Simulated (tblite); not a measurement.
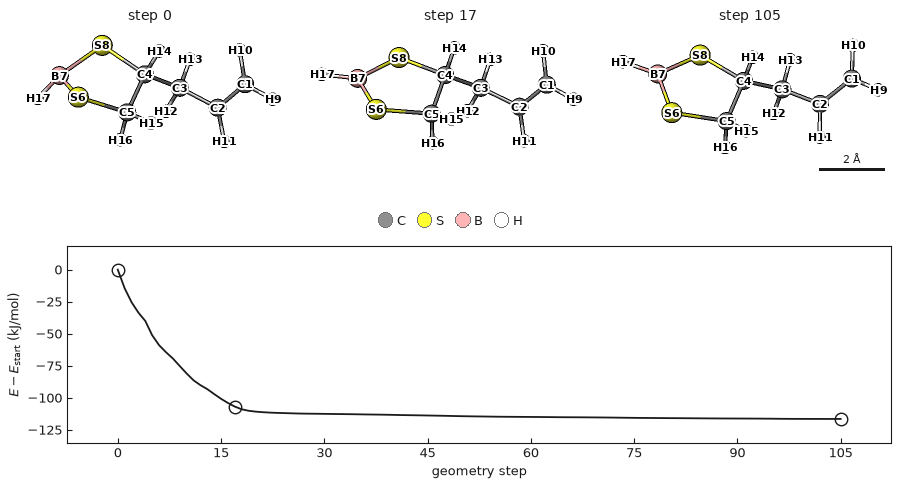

Frames of a relaxation of C₅H₉BS₂, marked on the history of the run. The picture is a ball-and-stick view, seen from a free direction.

Level of theory: GFN2-xTB geometry optimisation, gas phase in tblite. 

Describe the path.

The atom that moves furthest after the best rigid fit is H17 (1.34 Å). Largest moves by element: H 1.34 Å, S 0.67 Å, C 0.32 Å, B 0.07 Å. Near-neighbour distances that change, for instance: B7–S8 1.876 → 1.771 Å, S6–B7 1.863 → 1.775 Å, C1–C2 1.353 → 1.319 Å, C4–S8 1.832 → 1.857 Å. Among the angles between lasting bonds that change: C5–S6–B7 86.8° → 95.6°, S6–B7–H17 116.0° → 122.0°, S8–B7–H17 116.8° → 122.1°. Groups turn about C2–C3 by about 30°. The energy falls by 116.5 kJ/mol in 105 geometry steps. The run took 0.79 s on 1 thread of Arm Neoverse V1, on a shared host. From step 0 to 17: H17 moves most (0.95 Å), energy −106.8 kJ/mol. From step 17 to 105: H atoms move most (0.69 Å), energy −9.63 kJ/mol.

| step | E − E(0), kJ/mol |
| --- | --- |
| 0 | 0.00 |
| 1 | -14.56 |
| 2 | -25.40 |
| 3 | -33.56 |
| 4 | -40.04 |
| 5 | -51.20 |
| 6 | -58.93 |
| 7 | -64.40 |
| 8 | -69.29 |
| 9 | -75.19 |
| 10 | -80.99 |
| 15 | -100.76 |
| 20 | -110.75 |
| 25 | -112.04 |
| 30 | -112.51 |
| 35 | -112.87 |
| 40 | -113.31 |
| 45 | -113.78 |
| 50 | -114.33 |
| 55 | -114.71 |
| 60 | -114.92 |
| 65 | -115.14 |
| 70 | -115.31 |
| 75 | -115.62 |
| 80 | -115.84 |
| 85 | -116.01 |
| 90 | -116.14 |
| 95 | -116.28 |
| 100 | -116.44 |
| 105 | -116.47 |
